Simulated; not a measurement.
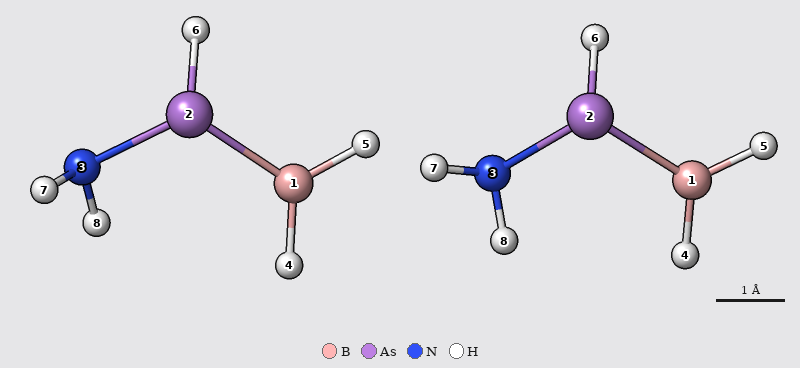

Two geometries of BAsNH5, drawn at one scale. One is the start of a relaxation, the other its converged end. The picture is a ball-and-stick view, seen at a tilt.

All numbers below come from RKS PBE-D4/def2-SVP. Settings: no spin polarisation; force threshold 0.015 eV/Å; at most 40 steps.

> Which geometry has the lower energy?

The left one is the relaxed one. The run was meant to prepare an end point of a later path (torsion) calculation, from a guessed geometry; whether the relaxed structure still is that end point isn't judged here. Over 8 geometry steps the energy falls by 0.169 eV. The largest force component goes from 1.1 to 0.012 eV/Å. The largest move after the best rigid fit is that of H8, 0.50 Å. By element the largest moves are H 0.50 Å, N 0.18 Å, As 0.14 Å, B 0.06 Å. Near-neighbour distances that change, for instance: B1–H4 1.172 → 1.217 Å, As2–H6 1.507 → 1.534 Å, N3–H8 1.014 → 1.028 Å, N3–H7 1.017 → 1.028 Å. Among the angles between lasting bonds that change: B1–As2–N3 99.3° → 108.1°, B1–As2–H6 92.4° → 99.0°, N3–As2–H6 94.8° → 100.2°. Among other motions, groups turn about As2–N3 by about 35°. Cost: 12 s on 1 thread of Intel(R) Xeon(R) 6975P-C (Granite Rapids) (shared host), peak memory 0.16 GiB.
